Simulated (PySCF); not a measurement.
H$_{13}$NOSi$_{6}$

```xyz
21

N    -0.1612   -2.2729   -0.3151
Si   -0.7975   -1.3321    0.9924
Si   -2.6634   -0.2781    0.0644
Si   -1.9502    1.8302   -0.6571
Si    0.0308    2.3251    0.4888
Si    0.7987    0.3235    1.4093
O     2.1862   -0.0936    0.6370
Si    3.1287   -0.6378   -0.5469
H     0.8025   -2.5641   -0.2817
H    -0.7161   -2.9979   -0.7401
H    -1.1025   -2.1813    2.1726
H    -3.3488   -1.0530   -0.9808
H    -3.7157   -0.1308    1.0836
H    -2.9702    2.8747   -0.4857
H    -1.7334    1.8339   -2.1130
H     0.9998    3.0423   -0.3546
H    -0.2527    3.2977    1.5601
H     1.3061    0.3970    2.7891
H     4.2776    0.2612   -0.5952
H     2.3616   -0.6229   -1.7925
H     3.5107   -2.0043   -0.1804
```

Geometry: GFN2-xTB.

Level of theory: PBE0/pcSseg-1, SCF density, gas phase, non-relativistic in PySCF 2.14.0.

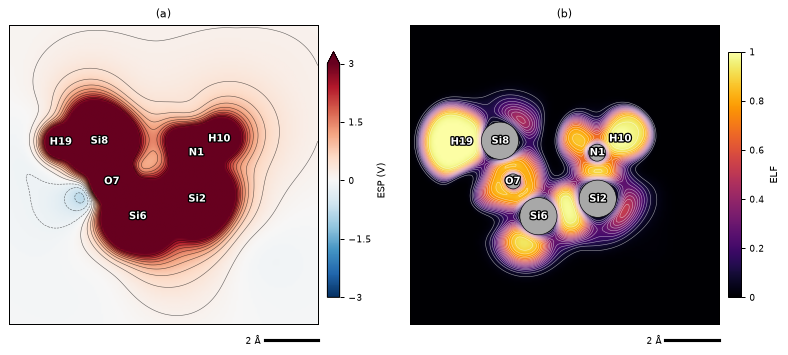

Figure 1. (a) molecular electrostatic potential; (b) ELF on the plane of atoms Si2, N1 and H10. Grey discs cover the atomic cores in the ELF map.

What does the map show?

Answer. Atoms in the plane: N, Si, O and H.
Si–O (1.61 Å): the ELF peaks at about 0.85 between the atoms (a short, strongly polar bond).
Si–N (1.73 Å): the ELF peaks at about 0.90 between the atoms, as expected for a polar covalent bond.
Si–Si (2.34 Å): the ELF peaks at about 1 between the atoms (a shared electron pair).
N–H (1.01 Å): the ELF climbs to about 1 towards the hydrogen, as it does in any bond to H: a covalent bond by its length.
Si–H (1.46 Å): the ELF climbs to about 1 towards the hydrogen.
The ELF also peaks beside O7, away from the bonds: lone-pair regions.
In this plane, outside the dense part of the molecule, the potential is most negative (−0.8 V) near O7.

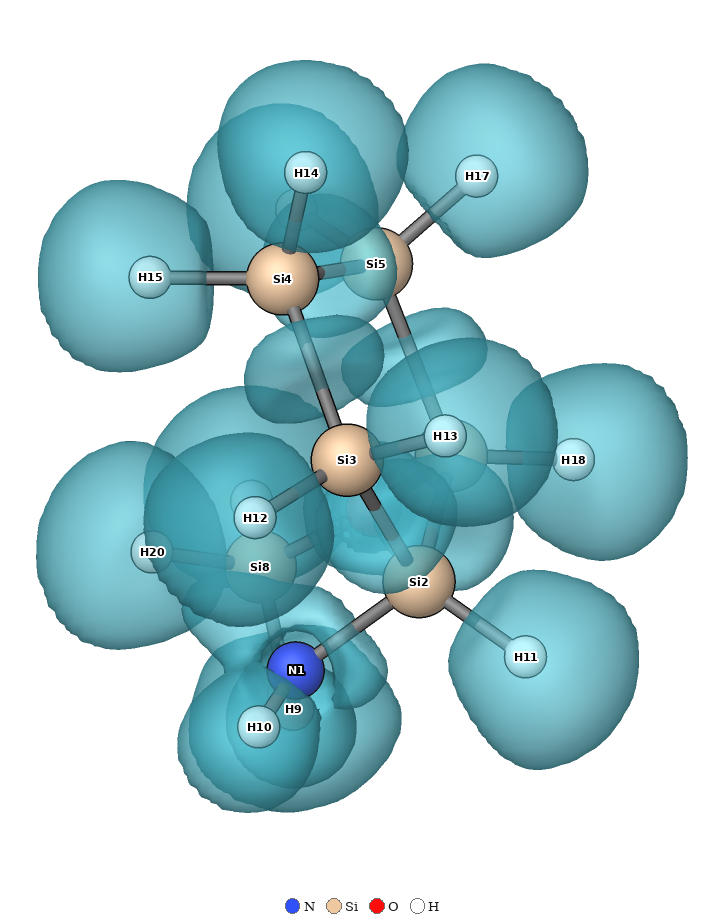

Figure 2. Isosurface of the electron localisation function at 0.8 (cyan), seen at an oblique angle. Core shells and regions of very low density are left out.

Describe the localisation domains.

Answer. The ELF exceeds this value in five regions between bonded Si–Si atoms (shared pairs), eleven regions around hydrogen nuclei, one region wrapped around O (its lone pairs, merged into a ring or cap) and one joined region spread over several atoms (H, N), in which their bonds and any lone pairs are merged.

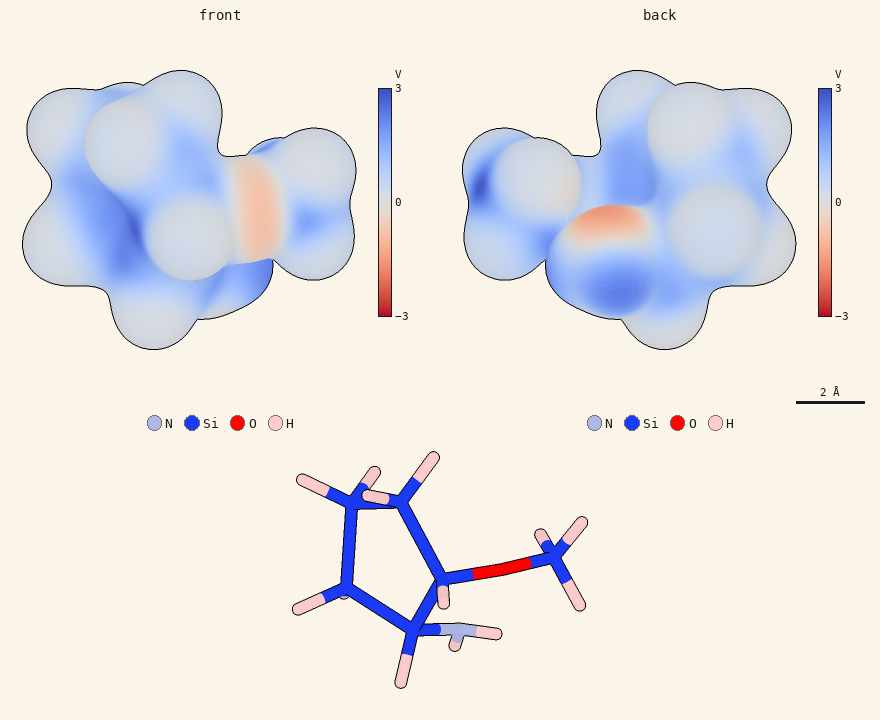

Figure 3. The molecular electrostatic potential painted on the density surface at 0.004 e/bohr³, seen from the front and from behind; the colour scale runs from red (negative) to blue (positive). The bare structure is drawn below in the same view.

Which sites attract a positive test charge, and which a negative one?

Answer. A positive charge is drawn to the negative regions and a negative charge to the positive ones. The most negative region (about −1.3 V, or −30 kcal/mol for a unit charge) lies over N1, the most positive (about +2.5 V, or +58 kcal/mol for a unit charge) over Si6 and Si8. N1 is a likely acceptor of a hydrogen bond.

Cost: the PBE0/pcSseg-1 NMR shielding run behind this (21 atoms in its input) needed 77 s (wall time) on one thread of Arm Neoverse V2, with a peak memory of 1.2 GiB. The host was shared, so the time is rough.
